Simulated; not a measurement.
# How methods differ on BH2Br− (SMILES [BH2-]Br)

BH2Br− has 4 atoms, charge -1, and is taken as a doublet. SMILES: `[BH2-]Br`. Geometry: relaxed at GFN2-xTB.

```xyz
4

B    -0.3806    0.1488    0.0018
Br    1.5401    0.5809    0.6615
H    -0.7702   -0.8617    0.5475
H    -0.3893    0.1320   -1.2108
```

Quantity: the energy change with the B1–H3 bond stretched from 1.213 to 3.032 Å, in eV. The values are calculated.

| level | kind | program | value (eV) | less FCI/STO-3G | CPU time (all runs) |
| --- | --- | --- | --- | --- | --- |
| UHF/STO-3G | Hartree–Fock | unnamed code | 5.29 | -0.36 | 0.53 s |
| UBLYP/STO-3G | GGA | unnamed code | 5.14 | -0.51 | 3.6 s |
| U-r2SCAN/STO-3G | meta-GGA | unnamed code | 5.50 | -0.15 | 14 s |
| UB3LYP/STO-3G | global hybrid | unnamed code | 5.55 | -0.10 | 6.7 s |
| UCAM-B3LYP/STO-3G | range-separated hybrid | unnamed code | 5.90 | +0.25 | 9.1 s |
| UB2PLYP/STO-3G | double hybrid | unnamed code | 5.86 | +0.21 | 7 s |
| RPA@PBE/STO-3G | RPA | unnamed code | 5.19 | -0.46 | 7.1 s |
| UMP2/STO-3G | perturbation theory | unnamed code | 5.62 | -0.03 | 0.66 s |
| UCCSD/STO-3G | coupled cluster or CI | unnamed code | 5.69 | +0.04 | 1.5 s |
| FCI/STO-3G | exact in the basis | unnamed code | 5.65 | 0.00 | 7.2 s |

FCI/STO-3G is exact within its basis and frozen core, so for wave-function methods in that basis the difference is their error; functionals converge differently with the basis, so for them it is only a difference. All-electron rows without a relativistic Hamiltonian named are non-relativistic. Sets without diffuse functions describe the anion poorly. The first shape isn't each level's own minimum. The values span 5.14 to 5.90 eV. Spin contamination of the reference (⟨S²⟩ at least 0.1 too high) touches UHF/STO-3G, UBLYP/STO-3G, U-r2SCAN/STO-3G, UB3LYP/STO-3G, UCAM-B3LYP/STO-3G, UB2PLYP/STO-3G, RPA@PBE/STO-3G, UMP2/STO-3G, UCCSD/STO-3G. All rows use very small basis sets, so none should be taken for the real molecule's value. In the correlated wave-function rows the outer d shell of Br is correlated, in sets not made for it. In so small a basis fixed costs decide the times, and correlated methods can beat functionals. CPU times are rough (shared hosts).

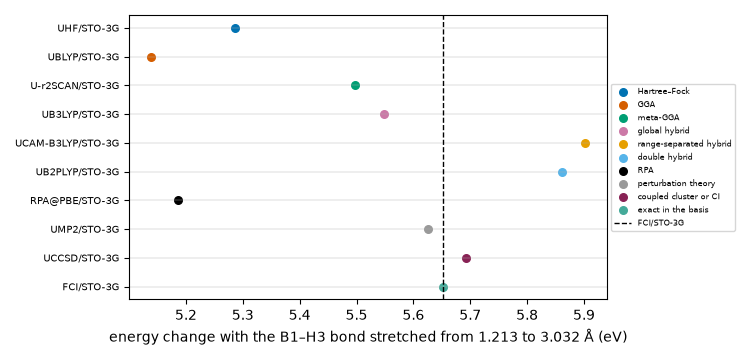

The values of the table, level by level.

Hardware used for the timed run behind this: one thread of Arm Neoverse V1. The machine was shared, and the program was a development build.
